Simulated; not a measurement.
# SnGe4: one candidate of a structure search, part 2 of 3

The task: take a trial cell of SnGe4 to zero force and stress.

DFT PBE, scalar-relativistic, plane waves, PAW. Earlier steps stand in the parts before.

## (3) Coarse relaxation

The input, input.yaml:

```yaml
crystal:
  lattice:
    - [1.54942072, 0.89455847, 12.65096723]
    - [-1.54942072, 0.89455847, 12.65096723]
    - [0.0, -1.78911694, 12.65096723]
  atoms:
    - { symbol: Sn, position: [0.5, 0.5, 0.5] }
    - { symbol: Ge, position: [0.1, 0.1, 0.1] }
    - { symbol: Ge, position: [0.7, 0.7, 0.7] }
    - { symbol: Ge, position: [0.3, 0.3, 0.3] }
    - { symbol: Ge, position: [0.9, 0.9, 0.9] }
basis:
  ecutwfc: 420
kpoints:
  mp_grid: { grid: [6, 6, 6] }
hamiltonian:
  xc: pbe
scf:
  occupations: { method: gaussian, width: 0.1 }
  lower_state_search: "off"
output:
  forces: true
  stress: true
  eigenvalues: true
relax:
  adjacent_minimum: "off"
  f_tol: 0.04
  max_steps: 70
  cell: { stress_tol: 0.4 }
```

On the command line:

```
> dft run input.yaml --threads 1 --pin off --max-ram 2560MiB --backend cpu --events-out ev --progress --plain --runs-dir out
```

Log:

```text
Warning: RAYON_NUM_THREADS=1 ignored (pool sized by the plan → 1); use --threads N
basis.fft_grid_basis auto: the FFT boxes are laid along the combinations [[1, 0, -1], [0, 1, -1], [0, 0, 1]] of the cell's own vectors, 3.099, 3.099 and 12.777 Å long. The dense box has 24×24×90 points. Along the cell's own vectors, as sized, it would have 90×90×90, 14.06 times as many. Of the 12 symmetry operations that the crystal satisfies within crystal.symmetry.tolerance (time reversal apart; of a slab, those that keep its plane) the dense box along the cell's own vectors carries 12, and the one as laid loses 8 of those. basis.fft_grid_basis: typed keeps the cell's own vectors: state it where this run's energies or levels are differenced outside the engine with another run's, or held beside a run that keeps those vectors.
Engine: dft, x86_64-unknown-linux-gnu
Pseudopotentials: kind: paw
Pseudopotential: Sn, paw, valence charge 14, recommended cutoff 420 eV (normal), Sn.paw
Pseudopotential: Ge, paw, valence charge 14, recommended cutoff 420 eV (normal), Ge.paw
Functional definition: PBE
  parameter kappa = 0.804
  parameter beta = 0.06672455060314922
  exchange = pbe_x(kappa = kappa, mu = beta*pi^2/3)
  correlation = pbe_c(beta = beta)
Crystal: 5 atoms, lattice volume = 105.209 Å³
Basis set: ecut = 420 eV, 2041 PW (Γ), FFT grids on a1−a3, a2−a3, a3, exchange–correlation on 48×48×180 points (8 copies of the dense FFT grid, shifted against one another)
Bands: 42, of which v1, the nominal top of the filled ones, is band 35 counted from 1 (34 counted from 0)
Symmetry: 12 space group operations
Space group: R-3m (ITA 166), of the structure as read, at distance tolerance 4.7e-5 Å
k-points: 32 of 216
Non-local potential: Sn, projectors of the file, l = 0: 2, l = 1: 2, l = 2: 2, l = 3: 2
Non-local potential: Ge, projectors of the file, l = 0: 2, l = 1: 2, l = 2: 3, l = 3: 1
PAW form: soft (Blöchl's): semilocal exchange-correlation on the pseudo side does not see the compensation charge
PAW one-centre angular grid: Sn, 590 points (default); XC on 64 Gauss nodes
PAW one-centre angular grid: Ge, 590 points (default); XC on 64 Gauss nodes
Initial density: superposition of atomic densities (neutral atoms: chi_scale 0, normalization atom), corrected by the library's trained network
Initial wavefunctions: pseudopotential atomic-orbital guess
Functional: x = pbe(κ = 0.804, μ = 0.2195149727645171), c = pbe(β = 0.06672455060314922)
SCF iter   1: F=—  HF=-23202.175969 eV  |F-HF|=—  |Δ(HF+E_count)|=         —  Δρ=1.60e-3  dr2=1.58e-2  ethr=1.77e-3  ⟨swp⟩=7.5  Hψ=5235  notcnv=0
preconditioner: auto → Kerker (q_TF=auto, 2.549 Å⁻¹)  [metal: Δε(μ)=0.035 eV  Ē_g=21.406 eV  σ=0.100 eV  W_gap=0.19  n_scr=34 (ndim 8)  ℏωp=30.3 eV  f_vac=0.000  D(μ)=4.55/eV (n_scr^D=46)]
SCF iter   2: F=—  HF=-23202.173114 eV  |F-HF|=—  |Δ(HF+E_count)|=   2.85e-3  Δρ=1.14e-3  dr2=5.57e-3  ethr=2.25e-5  ⟨swp⟩=2.3  Hψ=1942  notcnv=0
SCF iter   3: F=—  HF=-23202.172874 eV  |F-HF|=—  |Δ(HF+E_count)|=   2.41e-4  Δρ=4.87e-4  dr2=6.96e-4  ethr=7.95e-6  ⟨swp⟩=2.4  Hψ=2384  notcnv=0
SCF iter   4: F=—  HF=-23202.172673 eV  |F-HF|=—  |Δ(HF+E_count)|=   2.01e-4  Δρ=2.17e-4  dr2=4.03e-5  ethr=9.94e-7  ⟨swp⟩=2.1  Hψ=2276  notcnv=0
SCF iter   5: F=—  HF=-23202.172708 eV  |F-HF|=—  |Δ(HF+E_count)|=   3.52e-5  Δρ=7.60e-5  dr2=6.13e-6  ethr=5.75e-8  ⟨swp⟩=2.3  Hψ=1988  notcnv=0
SCF iter   6: F=—  HF=-23202.172709 eV  |F-HF|=—  |Δ(HF+E_count)|=   9.11e-7  Δρ=2.61e-5  dr2=1.10e-6  ethr=8.76e-9  ⟨swp⟩=2.0  Hψ=2385  notcnv=0
SCF iter   7: F=—  HF=-23202.172709 eV  |F-HF|=—  |Δ(HF+E_count)|=   2.27e-7  Δρ=1.04e-5  dr2=1.07e-7  ethr=1.57e-9  ⟨swp⟩=3.0  Hψ=2557  notcnv=0
SCF iter   8: F=-23202.172709 eV  HF=-23202.172709 eV  |F-HF|=7.54e-9  |Δ(HF+E_count)|=   3.59e-8  Δρ=2.13e-6  dr2=5.87e-9  ethr=1.43e-10  ⟨swp⟩=7.4  Hψ=4950  notcnv=0
SCF 1 converged in 8 iterations: F = -23202.172709 eV  dr2 = 5.87e-9
relax step   1: F+E_penalty+E_count = -23202.17270863 eV  Δ(F+E_penalty+E_count) = +0.000e0 eV  max|allowed force component| = 6.546e-1 eV/Å  Δτ_max = 0.0000 Å  P = +2.264 GPa  Ω = 105.209 Å³  (8 SCF iters, dr2 threshold 1.00e-7 eV, accepted)
Crystal: 5 atoms, lattice volume = 109.771 Å³
Basis set: ecut = 420 eV, 2171 PW (Γ), FFT grids on a1−a3, a2−a3, a3, exchange–correlation on 48×48×180 points (8 copies of the dense FFT grid, shifted against one another)
Initial density: handed on by an earlier stage of this run
Initial wavefunctions: those handed on with the density
iter 1 solved again at ethr=5.97e-4 eV; its pass at ethr=3.10e-3 eV (dr2=4.18e-1 eV) is discarded
SCF iter   1: F=—  HF=-23202.474510 eV  |F-HF|=—  |Δ(HF+E_count)|=         —  Δρ=4.93e-3  dr2=4.15e-1  ethr=5.97e-4  ⟨swp⟩=1.0  Hψ=6791  notcnv=0
preconditioner: auto → Kerker (q_TF=auto, 2.531 Å⁻¹)  [metal: Δε(μ)=0.079 eV  Ē_g=21.254 eV  σ=0.100 eV  W_gap=0.39  n_scr=34 (ndim 8)  ℏωp=29.7 eV  f_vac=0.000  D(μ)=3.74/eV (n_scr^D=32)]
SCF iter   2: F=—  HF=-23202.461200 eV  |F-HF|=—  |Δ(HF+E_count)|=   1.33e-2  Δρ=3.20e-3  dr2=1.73e-1  ethr=5.93e-4  ⟨swp⟩=1.0  Hψ=1344  notcnv=0
SCF iter   3: F=—  HF=-23202.451258 eV  |F-HF|=—  |Δ(HF+E_count)|=   9.94e-3  Δρ=8.89e-4  dr2=3.03e-3  ethr=2.47e-4  ⟨swp⟩=1.3  Hψ=1365  notcnv=0
SCF iter   4: F=—  HF=-23202.450765 eV  |F-HF|=—  |Δ(HF+E_count)|=   4.94e-4  Δρ=4.02e-4  dr2=5.30e-4  ethr=4.34e-6  ⟨swp⟩=2.3  Hψ=2239  notcnv=0
SCF iter   5: F=—  HF=-23202.450672 eV  |F-HF|=—  |Δ(HF+E_count)|=   9.24e-5  Δρ=1.17e-4  dr2=3.38e-5  ethr=7.57e-7  ⟨swp⟩=2.0  Hψ=2053  notcnv=0
SCF iter   6: F=—  HF=-23202.450650 eV  |F-HF|=—  |Δ(HF+E_count)|=   2.26e-5  Δρ=4.19e-5  dr2=2.43e-6  ethr=4.83e-8  ⟨swp⟩=2.8  Hψ=2323  notcnv=0
SCF iter   7: F=—  HF=-23202.450650 eV  |F-HF|=—  |Δ(HF+E_count)|=   4.41e-7  Δρ=2.20e-5  dr2=5.21e-7  ethr=7.14e-10  ⟨swp⟩=7.1  Hψ=5890  notcnv=0
SCF iter   8: F=-23202.450650 eV  HF=-23202.450650 eV  |F-HF|=1.69e-8  |Δ(HF+E_count)|=   4.64e-7  Δρ=6.93e-6  dr2=5.09e-8  ethr=7.14e-10  ⟨swp⟩=4.9  Hψ=5326  notcnv=0
the search or the solves at the SCF's close seem to have found levels that the self-consistency loop had missed (the run counts 1). By its estimate they hold under 1e-12 electrons; where the run keeps them, the occupations were computed again with them
SCF 2 converged in 8 iterations: F = -23202.450650 eV  dr2 = 5.09e-8
relax step   2: F+E_penalty+E_count = -23202.45064966 eV  Δ(F+E_penalty+E_count) = -2.779e-1 eV  max|allowed force component| = 4.006e-1 eV/Å  Δτ_max = 0.1955 Å  P = -1.101 GPa  Ω = 109.771 Å³  energy of the carried Pulay correction = -9.187e-4 eV  (8 SCF iters, dr2 threshold 5.00e-7 eV, accepted)
Crystal: 5 atoms, lattice volume = 106.235 Å³
Basis set: ecut = 420 eV, 2105 PW (Γ), FFT grids on a1−a3, a2−a3, a3, exchange–correlation on 48×48×180 points (8 copies of the dense FFT grid, shifted against one another)
iter 1 solved again at ethr=1.10e-4 eV; its pass at ethr=3.10e-3 eV (dr2=7.69e-2 eV) is discarded
SCF iter   1: F=—  HF=-23202.650203 eV  |F-HF|=—  |Δ(HF+E_count)|=         —  Δρ=5.24e-3  dr2=7.85e-2  ethr=1.10e-4  ⟨swp⟩=1.0  Hψ=6650  notcnv=0
preconditioner: auto → Kerker (q_TF=auto, 2.545 Å⁻¹)  [metal: Δε(μ)=0.045 eV  Ē_g=21.395 eV  σ=0.100 eV  W_gap=0.25  n_scr=32 (ndim 8)  ℏωp=30.1 eV  f_vac=0.000  D(μ)=2.47/eV (n_scr^D=6)]
SCF iter   2: F=—  HF=-23202.645961 eV  |F-HF|=—  |Δ(HF+E_count)|=   4.24e-3  Δρ=3.46e-3  dr2=4.32e-2  ethr=1.10e-4  ⟨swp⟩=1.0  Hψ=1344  notcnv=0
SCF iter   3: F=—  HF=-23202.640594 eV  |F-HF|=—  |Δ(HF+E_count)|=   5.37e-3  Δρ=5.08e-4  dr2=1.53e-3  ethr=6.17e-5  ⟨swp⟩=1.8  Hψ=1458  notcnv=0
SCF iter   4: F=—  HF=-23202.640544 eV  |F-HF|=—  |Δ(HF+E_count)|=   4.93e-5  Δρ=3.00e-4  dr2=1.68e-4  ethr=2.19e-6  ⟨swp⟩=2.0  Hψ=2154  notcnv=0
SCF iter   5: F=—  HF=-23202.640478 eV  |F-HF|=—  |Δ(HF+E_count)|=   6.66e-5  Δρ=9.90e-5  dr2=1.87e-5  ethr=2.40e-7  ⟨swp⟩=2.0  Hψ=2195  notcnv=0
SCF iter   6: F=—  HF=-23202.640479 eV  |F-HF|=—  |Δ(HF+E_count)|=   9.10e-7  Δρ=3.55e-5  dr2=2.38e-6  ethr=2.67e-8  ⟨swp⟩=2.2  Hψ=2331  notcnv=0
SCF iter   7: F=-23202.640479 eV  HF=-23202.640479 eV  |F-HF|=2.69e-7  |Δ(HF+E_count)|=   1.63e-7  Δρ=1.14e-5  dr2=1.39e-7  ethr=7.14e-10  ⟨swp⟩=6.3  Hψ=5826  notcnv=0
SCF 3 converged in 7 iterations: F = -23202.640479 eV  dr2 = 1.39e-7
relax step   3: F+E_penalty+E_count = -23202.64047864 eV  Δ(F+E_penalty+E_count) = -1.898e-1 eV  max|allowed force component| = 6.562e-2 eV/Å  Δτ_max = 0.1954 Å  P = +1.204 GPa  Ω = 106.235 Å³  energy of the carried Pulay correction = -2.101e-4 eV  (7 SCF iters, dr2 threshold 5.00e-7 eV, accepted)
[... 11 lines left out ...]
relax step   4: F+E_penalty+E_count = -23202.66219467 eV  Δ(F+E_penalty+E_count) = -2.172e-2 eV  max|allowed force component| = 2.113e-1 eV/Å  Δτ_max = 0.0207 Å  P = +0.376 GPa  Ω = 108.228 Å³  energy of the carried Pulay correction = -6.123e-4 eV  (6 SCF iters, dr2 threshold 5.00e-7 eV, accepted)
[... 12 lines left out ...]
relax step   5: F+E_penalty+E_count = -23202.66116190 eV  Δ(F+E_penalty+E_count) = +1.033e-3 eV  max|allowed force component| = 1.931e-1 eV/Å  Δτ_max = 0.0552 Å  P = -0.809 GPa  Ω = 109.403 Å³  energy of the carried Pulay correction = -8.462e-4 eV  (6 SCF iters, dr2 threshold 5.00e-7 eV, rejected (line search))
[... 14 lines left out ...]
relax step   6: F+E_penalty+E_count = -23202.67120658 eV  Δ(F+E_penalty+E_count) = -9.012e-3 eV  max|allowed force component| = 7.976e-2 eV/Å  Δτ_max = 0.0269 Å  P = -0.076 GPa  Ω = 108.520 Å³  energy of the carried Pulay correction = -6.707e-4 eV  (9 SCF iters, accepted)
[... 11 lines left out ...]
relax step   7: F+E_penalty+E_count = -23202.67358619 eV  Δ(F+E_penalty+E_count) = -2.380e-3 eV  max|allowed force component| = 5.043e-2 eV/Å  Δτ_max = 0.0197 Å  P = +0.087 GPa  Ω = 108.035 Å³  energy of the carried Pulay correction = -5.737e-4 eV  (5 SCF iters, dr2 threshold 3.98e-7 eV, accepted)
[... 9 lines left out ...]
relax step   8: F+E_penalty+E_count = -23202.67449581 eV  Δ(F+E_penalty+E_count) = -9.096e-4 eV  max|allowed force component| = 5.552e-3 eV/Å  Δτ_max = 0.0186 Å  P = -0.031 GPa  Ω = 108.087 Å³  energy of the carried Pulay correction = -5.842e-4 eV  (5 SCF iters, dr2 threshold 1.59e-7 eV, accepted)
Basis set: ecut = 420 eV, 2151 PW (Γ), FFT grids on a1−a3, a2−a3, a3, exchange–correlation on 48×48×160 points (8 copies of the dense FFT grid, shifted against one another)
Initial wavefunctions: pseudopotential atomic-orbital guess (no wavefunctions were taken with the density)
iter 1 solved again at ethr=2.58e-7 eV; its pass at ethr=3.10e-3 eV (dr2=1.80e-4 eV) is discarded
SCF iter   1: F=—  HF=-23202.656672 eV  |F-HF|=—  |Δ(HF+E_count)|=         —  Δρ=1.77e-3  dr2=8.23e-5  ethr=2.58e-7  ⟨swp⟩=2.7  Hψ=7901  notcnv=0
preconditioner: auto → Kerker (q_TF=auto, 2.538 Å⁻¹)  [metal: Δε(μ)=0.033 eV  Ē_g=21.314 eV  σ=0.100 eV  W_gap=0.18  n_scr=32 (ndim 8)  ℏωp=29.9 eV  f_vac=0.000  D(μ)=2.57/eV (n_scr^D=6)]
SCF iter   2: F=—  HF=-23202.671081 eV  |F-HF|=—  |Δ(HF+E_count)|=   1.44e-2  Δρ=8.96e-4  dr2=1.93e-5  ethr=1.18e-7  ⟨swp⟩=2.0  Hψ=1647  notcnv=0
SCF iter   3: F=—  HF=-23202.675768 eV  |F-HF|=—  |Δ(HF+E_count)|=   4.69e-3  Δρ=5.94e-5  dr2=2.31e-7  ethr=2.76e-8  ⟨swp⟩=2.0  Hψ=1647  notcnv=0
SCF iter   4: F=—  HF=-23202.675787 eV  |F-HF|=—  |Δ(HF+E_count)|=   1.97e-5  Δρ=9.49e-6  dr2=6.57e-8  ethr=3.30e-10  ⟨swp⟩=2.0  Hψ=2445  notcnv=0
SCF iter   5: F=—  HF=-23202.675788 eV  |F-HF|=—  |Δ(HF+E_count)|=   2.03e-7  Δρ=3.81e-6  dr2=2.29e-8  ethr=9.38e-11  ⟨swp⟩=2.0  Hψ=1984  notcnv=0
SCF iter   6: F=-23202.675788 eV  HF=-23202.675788 eV  |F-HF|=1.10e-9  |Δ(HF+E_count)|=   6.90e-9  Δρ=1.18e-6  dr2=3.10e-9  ethr=4.57e-12  ⟨swp⟩=2.9  Hψ=4395  notcnv=0
SCF 9 converged in 6 iterations: F = -23202.675788 eV  dr2 = 3.10e-9
relax step   9: F+E_penalty+E_count = -23202.67578768 eV  Δ(F+E_penalty+E_count) = -1.292e-3 eV  max|allowed force component| = 5.549e-3 eV/Å  Δτ_max = 0.0000 Å  P = -0.006 GPa  Ω = 108.087 Å³  stress off target by 7.96e-2 GPa  SCF on the basis re-selected at this cell (its energy is not comparable with the rows above)  (6 SCF iters)
basis re-selected at this cell: Δ(F+E_penalty+E_count) = -1.292e-3 eV, ΔP = +0.025 GPa vs the last step (what re-selecting the basis moved, of the pressure what is left beyond the Pulay correction that the steps carried, after the strain that the cell walked since its last selection, with what the two solves' SCF thresholds leave and, on support functions, any second-order correction that the steps lacked; it is no measure of the basis error at this ecutwfc). The dense FFT grid was sized anew with the basis: this SCF ran on 24×24×80 points, the steps before it on 24×24×90, so part of this shift can come from that change (see relax.cell in the input reference). This SCF's stress stands 7.96e-2 GPa from its target on what of the cell is left free (relax.cell.stress_tol is 4.00e-1 GPa) and its largest allowed force component is 5.55e-3 eV/Å (relax.f_tol is 4.00e-2 eV/Å): within both
SCF converged after 6 iterations
Free energy (F): -23202.675788 eV
Harris-Foulkes:  -23202.675788 eV  (|F-HF|=1.10e-9)
Internal energy: -23202.662933 eV  (E = F + TS)
E sigma→0 (E₀):  -23202.669360 eV
Entropy (-TS):   -0.012855 eV (-2.571 meV/atom)
Fermi energy:    10.326080 eV
--- Per-component energies (eV) ---
  E_band       = -584.604329
  E_kinetic    = 624.654487
  E_local      = -9941.599149  (includes V_loc(G=0)·N_el)
  E_nonlocal   = 1626.616511
  E_hartree    = 4517.109560
  E_xc         = -684.338613
  E_vxc        = -353.016457  (∫ρ·V_xc dr)
  E_paw        = -12198.475048  (= ΣΔE_a)
  E_vpaw       = -1575.481990  (= ΣTr[D̂ρ^β])
  E_aug_tail   = 0.001340  (compensation charges beyond the density's cutoff)
  E_ewald      = -7146.632022
  E_smearing   = -0.012855  (= −TS)
  E_closure    = 0.000000  (closes the sum)
  Σ components = -23202.675788   (vs F -23202.675788, Δ=0.00e0)
--- Forces (eV/Å), atoms counted from 1 ---
  atom   1  Sn    -0.00000000     0.00000000     0.00000000
  atom   2  Ge     0.00000000    -0.00000000     0.00554852
  atom   3  Ge     0.00000000     0.00000000    -0.00293018
  atom   4  Ge    -0.00000000    -0.00000000     0.00293018
  atom   5  Ge    -0.00000000     0.00000000    -0.00554852
  max |Σ_I F_I| component: 4.63e-18 eV/Å
--- Stress (GPa, compression-positive) ---
        0.030602      -0.000000       0.000000
       -0.000000       0.030602       0.000000
        0.000000       0.000000      -0.079586
  P = ⅓ Tr σ = -0.0061 GPa (-0.061 kbar)
--- Band table (eV; the first three rows and the last of 32) ---
  k-point 0: bands = ["-14.4696", "-14.4696", "-14.4491", "-14.4491", "-14.4338", "-14.4276", "-14.4276", "-14.4243", "-14.4242", "-14.4242", "-14.3593", "-14.3593", "-14.3590", "-14.3590", "-14.3583", "-14.3578", "-14.3240", "-14.3240", "-14.3118", "-14.3118", "-11.3447", "-11.3144", "-11.3144", "-11.2058", "-11.2058", "-2.2679", "-1.4583", "-0.3939", "2.1325", "2.7512", "7.9839", "8.2437", "14.5037", "14.5037", "14.5516", "14.8166", "14.8166", "15.7670", "16.0967", "16.0967", "16.7273", "16.7273"]
  k-point 1: bands = ["-14.4696", "-14.4659", "-14.4565", "-14.4395", "-14.4389", "-14.4303", "-14.4277", "-14.4251", "-14.4149", "-14.4006", "-14.3651", "-14.3623", "-14.3558", "-14.3553", "-14.3551", "-14.3535", "-14.3250", "-14.3227", "-14.3193", "-14.3103", "-11.3399", "-11.2979", "-11.2677", "-11.2311", "-11.2115", "-1.7600", "-0.9635", "0.1471", "2.5411", "3.2944", "8.1303", "8.8622", "11.0716", "11.6352", "12.9916", "13.1278", "13.7417", "14.1604", "14.7548", "15.5294", "15.6184", "16.5443"]
  k-point 2: bands = ["-14.4755", "-14.4637", "-14.4579", "-14.4479", "-14.4328", "-14.4309", "-14.4228", "-14.4101", "-14.4008", "-14.3899", "-14.3683", "-14.3668", "-14.3526", "-14.3505", "-14.3426", "-14.3424", "-14.3281", "-14.3217", "-14.3215", "-14.3078", "-11.3718", "-11.2808", "-11.2250", "-11.2230", "-11.1730", "-0.2624", "0.4756", "1.7459", "3.5453", "4.6647", "6.9780", "7.1881", "8.1570", "10.1288", "10.6531", "10.9284", "11.1475", "11.7667", "12.3610", "14.5713", "14.8914", "14.9947"]
  k-point 31: bands = ["-14.4696", "-14.4696", "-14.4491", "-14.4491", "-14.4338", "-14.4276", "-14.4276", "-14.4243", "-14.4242", "-14.4242", "-14.3592", "-14.3592", "-14.3590", "-14.3590", "-14.3585", "-14.3576", "-14.3239", "-14.3239", "-14.3119", "-14.3119", "-11.3447", "-11.3144", "-11.3144", "-11.2058", "-11.2058", "-2.1937", "-1.6961", "0.2698", "0.8742", "4.2119", "5.8455", "11.3424", "11.5865", "14.4954", "14.4954", "14.8400", "14.8400", "15.9865", "15.9865", "16.9188", "16.9188", "17.8330"]
--- Relaxed structure (8 steps of the walk, 7 accepted, 1 SCFs on fresh bases) ---
  F+E_penalty+E_count = -23202.67578768 eV   max|allowed force component| = 5.549e-3 eV/Å   (the final SCF, on the basis selected at the relaxed cell)
  cell:  # Å, volume = 108.0870 Å³
    - [1.630021970780604, 0.941093623615188, 11.743461354343582]
    - [-1.630021970780604, 0.941093623615188, 11.743461354343582]
    - [-1.1717691239707497e-33, -1.882187247230371, 11.743461354343582]
  atoms:
    - { symbol: Sn, position: [0.49999999999999994, 0.49999999999999994, 0.4999999999999999] }
    - { symbol: Ge, position: [0.09087286497968727, 0.09087286497968727, 0.09087286497968723] }
    - { symbol: Ge, position: [0.6999945962708423, 0.6999945962708423, 0.6999945962708424] }
    - { symbol: Ge, position: [0.30000540372915757, 0.30000540372915757, 0.3000054037291575] }
    - { symbol: Ge, position: [0.9091271350203128, 0.9091271350203128, 0.9091271350203127] }
```

Wall time 29 s (1 thread of AMD EPYC 9R45 (Zen 5), shared host); peak memory 0.48 GiB.

Relaxation path:

| step | energy from step 1 (eV/cell) | largest force component (eV/Å) | pressure (GPa) | volume (Å³) |
| --- | --- | --- | --- | --- |
| 1 | 0.0000 | 0.6546 | 2.26 | 105.21 |
| 2 | -0.2779 | 0.4006 | -1.10 | 109.77 |
| 3 | -0.4678 | 0.0656 | 1.20 | 106.24 |
| 4 | -0.4895 | 0.2113 | 0.38 | 108.23 |
| 5 | -0.4885 | 0.1931 | -0.81 | 109.40 |
| 6 | -0.4985 | 0.0798 | -0.08 | 108.52 |
| 7 | -0.5009 | 0.0504 | 0.09 | 108.03 |
| 8 | -0.5018 | 0.0056 | -0.03 | 108.09 |
| 9 | -0.5031 | 0.0055 | -0.01 | 108.09 |

Step 1 is the start. Step 9 repeats the geometry before it on a plane-wave basis chosen anew for that cell, so its energy need not be comparable with the rows above. Step 5 was tried and not accepted.

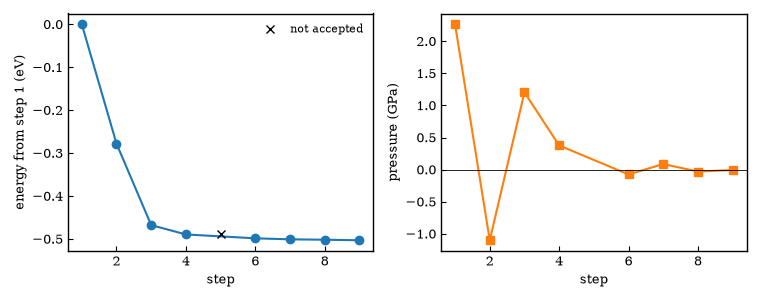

Energy and pressure along the relaxation.

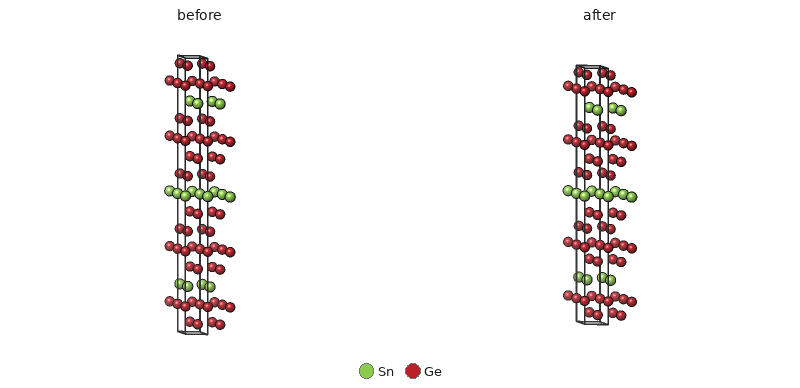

Before and after, at one scale.

Lengths and angles in the start's conventional setting:

|  | before | after | change |
| --- | --- | --- | --- |
| a (Å) | 3.099 | 3.260 | +5.2 % |
| b (Å) | 3.099 | 3.260 | +5.2 % |
| c (Å) | 37.953 | 35.230 | -7.2 % |
| volume (Å³/atom) | 21.04 | 21.62 | +2.7 % |
| shortest distance (Å) | 3.099 | 2.766 | -10.7 % |
| space group (0.01 Å) | R-3m | R-3m | same |

Forces and stress were held to the start's 12 operations: a distortion of lower symmetry was not tested.

[end of part 2 of 3]
